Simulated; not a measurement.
## K₈Ta₈O₂₃F (charge −1): single-point calculation (part 1 of 2)

- system: K₈Ta₈O₂₃F (defect cell, 40 atoms in the cell, total charge −1)
- method: DFT, HSE06, PAW, plane waves (unnamed code)

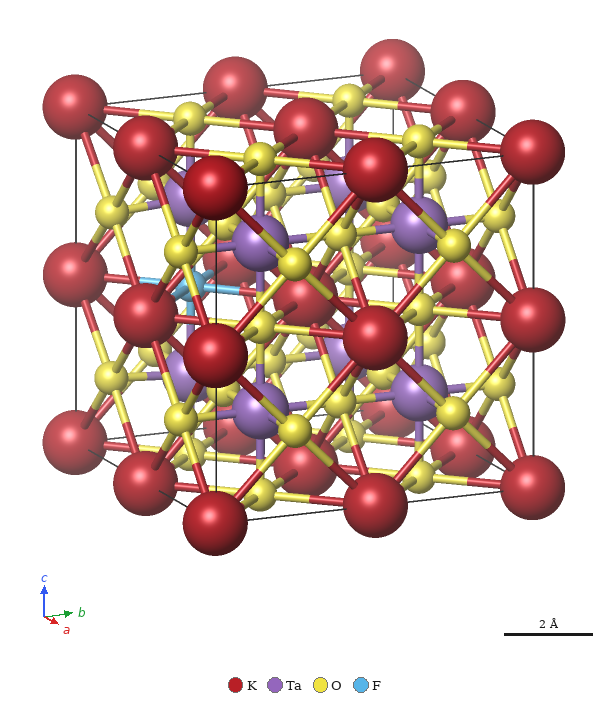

**Figure 1.** The structure as given in the input (ball-and-stick view of the cell of the calculation, seen slightly off an axis).

### Key numbers

- outcome: converged
- electrons treated: 322
- free energy: −105661.0844 eV
- Fermi energy: 12.209 eV
- largest force (length of the vector): 0.191 eV/Å
- hardware: 8 threads of Arm Neoverse-V1, 18 GiB of memory available, shared host
- wall time: 2.1 min (CPU time 15 min)
- peak memory: 2.2 GiB

### Notes

The program warns: the gap may close elsewhere in the zone. Spin–orbit coupling is left out, which matters for Ta. The k-point mesh is coarse for a cell of this size, so the results may not be converged.

### Input
```yaml
crystal:
  lattice:
    - [7.970878, 0.000000, 0.000000]
    - [0.000000, 7.970878, 0.000000]
    - [0.000000, 0.000000, 7.970878]
  atoms:
    - { symbol: K, position: [0.996369, 0.998729, 0.000177] }
    - { symbol: K, position: [0.997298, 0.999245, 0.500395] }
    - { symbol: K, position: [0.995830, 0.503800, 0.999835] }
    - { symbol: K, position: [0.997226, 0.502455, 0.499826] }
    - { symbol: K, position: [0.501478, 0.998101, 0.999843] }
    - { symbol: K, position: [0.500709, 0.998915, 0.499845] }
    - { symbol: K, position: [0.500895, 0.503313, 0.999545] }
    - { symbol: K, position: [0.500378, 0.502400, 0.499247] }
    - { symbol: Ta, position: [0.248240, 0.250911, 0.237675] }
    - { symbol: Ta, position: [0.248717, 0.251467, 0.761935] }
    - { symbol: Ta, position: [0.249084, 0.751627, 0.250615] }
    - { symbol: Ta, position: [0.248933, 0.751193, 0.749799] }
    - { symbol: Ta, position: [0.748505, 0.250759, 0.249854] }
    - { symbol: Ta, position: [0.748084, 0.250534, 0.749011] }
    - { symbol: Ta, position: [0.749195, 0.750865, 0.249895] }
    - { symbol: Ta, position: [0.748823, 0.750458, 0.749719] }
    - { symbol: O, position: [0.249766, 0.249433, 0.999792] }
    - { symbol: O, position: [0.249258, 0.751417, 0.999910] }
    - { symbol: O, position: [0.249784, 0.749943, 0.499873] }
    - { symbol: O, position: [0.748403, 0.250215, 0.999650] }
    - { symbol: O, position: [0.749363, 0.249664, 0.499737] }
    - { symbol: O, position: [0.750018, 0.749354, 0.999796] }
    - { symbol: O, position: [0.749698, 0.749804, 0.499803] }
    - { symbol: O, position: [0.001709, 0.248067, 0.250446] }
    - { symbol: O, position: [0.002369, 0.246850, 0.747430] }
    - { symbol: O, position: [0.000268, 0.746945, 0.249747] }
    - { symbol: O, position: [0.000631, 0.749246, 0.748943] }
    - { symbol: O, position: [0.498277, 0.244763, 0.251300] }
    - { symbol: O, position: [0.498675, 0.249255, 0.746639] }
    - { symbol: O, position: [0.500423, 0.748735, 0.249155] }
    - { symbol: O, position: [0.500793, 0.747278, 0.749287] }
    - { symbol: O, position: [0.250177, 0.000832, 0.253370] }
    - { symbol: O, position: [0.254648, 0.001203, 0.747984] }
    - { symbol: O, position: [0.252571, 0.497107, 0.251853] }
    - { symbol: O, position: [0.251389, 0.497812, 0.749552] }
    - { symbol: O, position: [0.752111, 0.998672, 0.250252] }
    - { symbol: O, position: [0.750717, 0.999046, 0.750487] }
    - { symbol: O, position: [0.750155, 0.498852, 0.250693] }
    - { symbol: O, position: [0.752439, 0.499196, 0.749783] }
    - { symbol: F, position: [0.247171, 0.253109, 0.499763] }
  symmetry: { detect: false }
kpoints:
  mp_grid: { grid: [1, 1, 1], shift: [0.25, 0.25, 0.25] }
hamiltonian:
  xc: hse06
total_charge: -1
scf:
  occupations: { method: fermi_dirac, width: 0.01 }
output:
  forces: true
  eigenvalues: true
  populations: true
  charged_corrections: { epsilon: 200 }
  eigenstates: { kpoints: [[0.25, 0.25, 0.25]], e_range: [-6.0, 6.0], localisation: true }
  write_density: true
  write_potential: true
  elf: true
  volumetric_format: npy
```

Launch command:
```bash
dft run in.yaml --threads 8 --pin off --max-ram 17100MiB --runs-dir r --events-out ev --progress --plain
```

### The program's output
```
Pseudopotentials: kind: paw
Functional definition: HSE06
  parameter a = 0.25
  parameter omega = 0.11/bohr
  exchange = pbe_x - a*pbe_x_sr(omega) + a*exact_x_sr(omega)
  correlation = pbe_c
Crystal: 40 atoms, lattice volume = 506.429 Å³
Basis set: ecut = 420 eV, 9843 PW (Γ), exchange–correlation on 108×108×108 points (8 copies of the dense FFT grid, shifted against one another)
Bands: 201, of which v1, the nominal top of the filled ones, is band 161 counted from 1 (160 counted from 0)
Symmetry: 1 space group operations
k-points: 1
Non-local potential: K, projectors of the file, l = 0: 3, l = 1: 2, l = 2: 2
Non-local potential: Ta, projectors of the file, l = 0: 3, l = 1: 2, l = 2: 2, l = 3: 1
Non-local potential: O, projectors of the file, l = 0: 2, l = 1: 2, l = 2: 1
Non-local potential: F, projectors of the file, l = 0: 2, l = 1: 2, l = 2: 1
PAW form: soft (Blöchl's): semilocal exchange-correlation on the pseudo side does not see the compensation charge
PAW frozen core: K, regenerated for the run's functional, and the local potential with it (the file was generated under x = pbe(κ = 0.804, μ = 0.2195149727645171), c = pbe(β = 0.06672455060314922))
PAW frozen core: Ta, regenerated for the run's functional, and the local potential with it (the file was generated under x = pbe(κ = 0.804, μ = 0.2195149727645171), c = pbe(β = 0.06672455060314922))
PAW frozen core: O, regenerated for the run's functional, and the local potential with it (the file was generated under x = pbe(κ = 0.804, μ = 0.2195149727645171), c = pbe(β = 0.06672455060314922))
PAW frozen core: F, regenerated for the run's functional, and the local potential with it (the file was generated under x = pbe(κ = 0.804, μ = 0.2195149727645171), c = pbe(β = 0.06672455060314922))
PAW one-centre angular grid: K, 110 points (default); XC on 64 Gauss nodes
PAW one-centre angular grid: Ta, 590 points (default); XC on 64 Gauss nodes
PAW one-centre angular grid: O, 110 points (default); XC on 96 Gauss nodes
PAW one-centre angular grid: F, 110 points (default); XC on 64 Gauss nodes
Initial density: superposition of atomic densities (neutral atoms scaled as one to the charged cell's electrons: chi_scale 0, normalization atom), corrected by the library's trained network
Initial wavefunctions: pseudopotential atomic-orbital guess
Functional: x = pbe(κ = 0.804, μ = 0.2195149727645171), c = pbe(β = 0.06672455060314922), warm-up for x = pbe(κ = 0.804, μ = 0.2195149727645171) + 0.25 (exact − pbe) at short range (hse, ω = 0.20786987370883472 Å⁻¹), c = pbe(β = 0.06672455060314922); HSE06 as pw.x's `hse` composes it (authors' and Libxc's form: `xc: wpbeh`)
SCF iter   1: F=—  HF=-105653.946636 eV  |F-HF|=—  |Δ(HF+E_count)|=         —  Δρ=1.33e-2  dr2=1.82e0  ethr=1.77e-3  ⟨swp⟩=18.0  Hψ=944  notcnv=0
preconditioner: auto → none  [insulator: Δε(μ)=0.071 eV  Ē_g=13.292 eV  σ=0.010 eV  W_gap=0.95  n_scr=146 (ndim 8)  ℏωp=25.6 eV  f_vac=0.016  D(μ)=10.70/eV (n_scr^D=80)]
SCF iter   2: F=—  HF=-105655.496395 eV  |F-HF|=—  |Δ(HF+E_count)|=    1.55e0  Δρ=2.14e-2  dr2=1.17e1  ethr=5.66e-4  ⟨swp⟩=8.0  Hψ=609  notcnv=0  defer=2  recentre
SCF iter   3: F=—  HF=-105653.702158 eV  |F-HF|=—  |Δ(HF+E_count)|=    1.79e0  Δρ=6.77e-3  dr2=4.66e-1  ethr=5.66e-4  ⟨swp⟩=7.0  Hψ=586  notcnv=0  defer=3
SCF iter   4: F=—  HF=-105653.642938 eV  |F-HF|=—  |Δ(HF+E_count)|=   5.92e-2  Δρ=4.01e-3  dr2=1.07e-1  ethr=1.45e-4  ⟨swp⟩=7.0  Hψ=455  notcnv=0
SCF iter   5: F=—  HF=-105653.707742 eV  |F-HF|=—  |Δ(HF+E_count)|=   6.48e-2  Δρ=9.03e-3  dr2=1.27e0  ethr=3.33e-5  ⟨swp⟩=7.0  Hψ=501  notcnv=0  defer=3  recentre
SCF iter   6: F=—  HF=-105653.637992 eV  |F-HF|=—  |Δ(HF+E_count)|=   6.97e-2  Δρ=2.83e-3  dr2=9.64e-2  ethr=3.33e-5  ⟨swp⟩=8.0  Hψ=486  notcnv=0
SCF iter   7: F=—  HF=-105653.636612 eV  |F-HF|=—  |Δ(HF+E_count)|=   1.38e-3  Δρ=2.03e-3  dr2=6.03e-2  ethr=2.99e-5  ⟨swp⟩=6.0  Hψ=433  notcnv=0
iter 8 solved again at ethr=3.26e-7 eV; its pass at ethr=1.87e-5 eV (dr2=1.05e-3 eV) is discarded
SCF iter   8: F=—  HF=-105653.633490 eV  |F-HF|=—  |Δ(HF+E_count)|=   3.12e-3  Δρ=5.41e-4  dr2=1.09e-3  ethr=3.26e-7  ⟨swp⟩=6.0  Hψ=830  notcnv=0
SCF iter   9: F=—  HF=-105653.633612 eV  |F-HF|=—  |Δ(HF+E_count)|=   1.22e-4  Δρ=3.57e-4  dr2=1.30e-3  ethr=3.26e-7  ⟨swp⟩=2.0  Hψ=365  notcnv=0
SCF iter  10: F=—  HF=-105653.633601 eV  |F-HF|=—  |Δ(HF+E_count)|=   1.07e-5  Δρ=2.63e-4  dr2=8.28e-4  ethr=3.26e-7  ⟨swp⟩=2.0  Hψ=365  notcnv=0
SCF iter  11: F=—  HF=-105653.633571 eV  |F-HF|=—  |Δ(HF+E_count)|=   3.03e-5  Δρ=1.16e-4  dr2=1.69e-4  ethr=2.57e-7  ⟨swp⟩=2.0  Hψ=364  notcnv=0
SCF iter  12: F=—  HF=-105653.633564 eV  |F-HF|=—  |Δ(HF+E_count)|=   7.25e-6  Δρ=3.52e-5  dr2=1.27e-5  ethr=5.26e-8  ⟨swp⟩=2.0  Hψ=364  notcnv=0
SCF iter  13: F=—  HF=-105653.633563 eV  |F-HF|=—  |Δ(HF+E_count)|=   7.15e-7  Δρ=1.31e-5  dr2=2.15e-6  ethr=3.95e-9  ⟨swp⟩=3.0  Hψ=367  notcnv=0
SCF iter  14: F=-105653.633562 eV  HF=-105653.633563 eV  |F-HF|=5.22e-7  |Δ(HF+E_count)|=   8.44e-8  Δρ=8.18e-6  dr2=6.27e-7  ethr=6.67e-10  ⟨swp⟩=3.0  Hψ=367  notcnv=0
SCF 1 stopped early in 14 iterations: F = -105653.633562 eV  dr2 = 6.27e-7
  greatest PAW one-centre occupation: 0.998 electrons in one spin orbital (limit 2), on the Ta atom at site 14 (counted from 0), in its partial waves of l = 0
Initial density: handed on by an earlier stage of this run
Initial wavefunctions: those handed on with the density
Functional: x = pbe(κ = 0.804, μ = 0.2195149727645171) + 0.25 (exact − pbe) at short range (hse, ω = 0.20786987370883472 Å⁻¹), c = pbe(β = 0.06672455060314922); HSE06 as pw.x's `hse` composes it (authors' and Libxc's form: `xc: wpbeh`)
Exchange kernel: α = 0.2500, screened, ω = 0.2079 Å⁻¹, Wigner–Seitz truncation, v(0) = 776.2498 eV·Å³, q-mesh 1×1×1, nearest image of the exchange supercell L = 7.97 Å, pair-density grid 40×40×40, without the augmentation charges, whose exchange is taken in its separable form (sized by the pseudopotential files, 54×54×54 at the most)
Frozen-core exchange: fock
SCF iter   1: F=—  HF=-105661.325091 eV  |F-HF|=—  |Δ(HF+E_count)|=         —  Δρ=1.18e-2  dr2=1.09e0  ethr=1.95e-9  ⟨swp⟩=17.0  Hψ=1497  notcnv=0
preconditioner: auto → none  [insulator: Δε(μ)=0.460 eV  Ē_g=15.700 eV  σ=0.010 eV  W_gap=1.00  n_scr=146 (ndim 8)  ℏωp=25.6 eV  f_vac=0.015  D(μ)=0.00/eV (n_scr^D=0)]
SCF iter   2: F=—  HF=-105661.101842 eV  |F-HF|=—  |Δ(HF+E_count)|=   2.23e-1  Δρ=7.38e-3  dr2=2.07e-1  ethr=1.95e-9  ⟨swp⟩=10.0  Hψ=1249  notcnv=0
SCF iter   3: F=—  HF=-105661.105884 eV  |F-HF|=—  |Δ(HF+E_count)|=   4.04e-3  Δρ=3.80e-3  dr2=1.33e-1  ethr=1.95e-9  ⟨swp⟩=8.0  Hψ=1079  notcnv=0
SCF iter   4: F=—  HF=-105661.087485 eV  |F-HF|=—  |Δ(HF+E_count)|=   1.84e-2  Δρ=1.72e-3  dr2=8.09e-3  ethr=1.95e-9  ⟨swp⟩=6.0  Hψ=1024  notcnv=0
SCF iter   5: F=—  HF=-105661.086139 eV  |F-HF|=—  |Δ(HF+E_count)|=   1.35e-3  Δρ=7.36e-4  dr2=2.33e-3  ethr=1.95e-9  ⟨swp⟩=5.0  Hψ=863  notcnv=0
SCF iter   6: F=—  HF=-105661.085737 eV  |F-HF|=—  |Δ(HF+E_count)|=   4.02e-4  Δρ=3.68e-4  dr2=1.13e-3  ethr=1.95e-9  ⟨swp⟩=5.0  Hψ=845  notcnv=0
SCF iter   7: F=—  HF=-105661.085594 eV  |F-HF|=—  |Δ(HF+E_count)|=   1.44e-4  Δρ=2.23e-4  dr2=3.95e-4  ethr=1.95e-9  ⟨swp⟩=5.0  Hψ=695  notcnv=0
SCF iter   8: F=-105661.085385 eV  HF=-105661.085543 eV  |F-HF|=1.57e-4  |Δ(HF+E_count)|=   5.08e-5  Δρ=1.00e-4  dr2=3.88e-5  ethr=1.95e-9  ⟨swp⟩=5.0  Hψ=608  notcnv=0
SCF 2 stopped early in 8 iterations: F = -105661.085385 eV  dr2 = 3.88e-5
  Residual-converged pass: ⟨swp⟩=3.0  Hψ=498  notcnv=0  max |occ|·‖R‖ = 5.2e-6 eV (tolerance 6.7e-6 eV)  dr2=3.89e-5  dr2_onsite=1.57e-6  max |Δocc| = 9.6e-17
  greatest PAW one-centre occupation: 0.997 electrons in one spin orbital (limit 2), on the Ta atom at site 14 (counted from 0), in its partial waves of l = 0
hybrid outer 1: dexx = +1.440e-1 eV, tail = 1.60e-4 eV
SCF iter   1: F=—  HF=-105661.084362 eV  |F-HF|=—  |Δ(HF+E_count)|=         —  Δρ=6.89e-5  dr2=1.91e-5  ethr=2.49e-7  ⟨swp⟩=7.0  Hψ=503  notcnv=0
preconditioner: auto → none  [insulator: Δε(μ)=0.483 eV  Ē_g=15.504 eV  σ=0.010 eV  W_gap=1.00  n_scr=146 (ndim 8)  ℏωp=25.6 eV  f_vac=0.016  D(μ)=0.00/eV (n_scr^D=0)]
SCF iter   2: F=—  HF=-105661.084365 eV  |F-HF|=—  |Δ(HF+E_count)|=   3.49e-6  Δρ=4.33e-5  dr2=2.45e-5  ethr=5.04e-9  ⟨swp⟩=4.0  Hψ=439  notcnv=0  defer=3
SCF iter   3: F=—  HF=-105661.084364 eV  |F-HF|=—  |Δ(HF+E_count)|=   8.99e-7  Δρ=3.45e-5  dr2=1.05e-5  ethr=5.04e-9  ⟨swp⟩=5.0  Hψ=396  notcnv=0
SCF iter   4: F=—  HF=-105661.084364 eV  |F-HF|=—  |Δ(HF+E_count)|=   1.65e-7  Δρ=1.98e-5  dr2=2.48e-6  ethr=2.74e-9  ⟨swp⟩=4.0  Hψ=380  notcnv=0  defer=3
SCF iter   5: F=—  HF=-105661.084364 eV  |F-HF|=—  |Δ(HF+E_count)|=   1.25e-7  Δρ=9.84e-6  dr2=1.14e-6  ethr=6.61e-10  ⟨swp⟩=5.0  Hψ=416  notcnv=0  defer=3
SCF iter   6: F=—  HF=-105661.084364 eV  |F-HF|=—  |Δ(HF+E_count)|=   8.97e-8  Δρ=5.09e-6  dr2=1.46e-7  ethr=3.03e-10  ⟨swp⟩=3.0  Hψ=371  notcnv=0  defer=3
SCF iter   7: F=—  HF=-105661.084364 eV  |F-HF|=—  |Δ(HF+E_count)|=   1.03e-8  Δρ=2.96e-6  dr2=5.35e-8  ethr=4.00e-11  ⟨swp⟩=6.0  Hψ=502  notcnv=0  defer=3
SCF iter   8: F=-105661.084364 eV  HF=-105661.084364 eV  |F-HF|=6.85e-9  |Δ(HF+E_count)|=   6.55e-9  Δρ=1.34e-6  dr2=9.05e-9  ethr=1.47e-11  ⟨swp⟩=5.0  Hψ=395  notcnv=0  defer=3
SCF 3 converged in 8 iterations: F = -105661.084364 eV  dr2 = 9.05e-9
  Residual-converged pass: ⟨swp⟩=3.0  Hψ=509  notcnv=0  max |occ|·‖R‖ = 9.7e-7 eV (tolerance 1.1e-6 eV)  dr2=9.38e-9  dr2_onsite=3.13e-10  max |Δocc| = 4.5e-19
```
